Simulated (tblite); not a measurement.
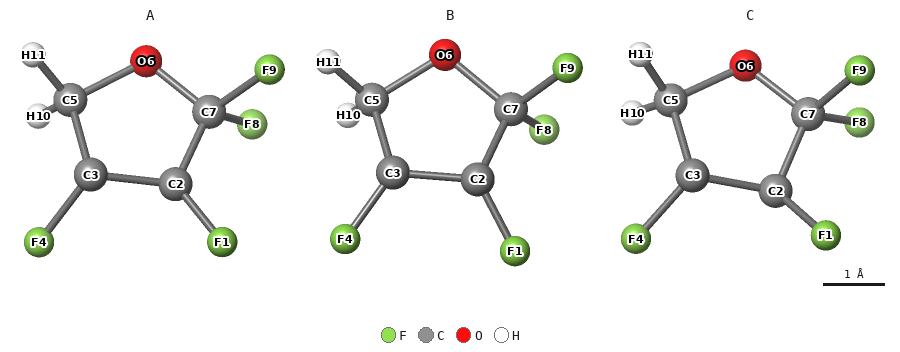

3 geometries from one relaxation of C4H2F4O (charge −1, multiplicity 2), in shuffled order. The picture is a ball-and-stick view, seen at a tilt.

Method: GFN2-xTB geometry optimisation, gas phase in tblite. 

### Put them in the order of the run, from the start to the converged end.

B, A, C. They are steps 0, 23, 64, at +64.5 kJ/mol, +7.66 kJ/mol relative to the last. Over 64 geometry steps the energy falls by 64.5 kJ/mol. The largest move after the best rigid fit is that of F1, 0.51 Å. Largest moves by element: F 0.51 Å, C 0.39 Å, H 0.32 Å, O 0.28 Å. Near-neighbour distances that change, for instance: O6–C7 1.437 → 1.361 Å, C3–F4 1.356 → 1.426 Å, C7–F9 1.355 → 1.413 Å, F1–C2 1.342 → 1.397 Å. Bond angles that change, for instance: F4–C3–C5 123.9° → 111.0°, F8–C7–F9 107.4° → 99.4°, F1–C2–C7 124.1° → 116.3°. The run took 0.26 s on 1 thread of Arm Neoverse V2 (shared host).
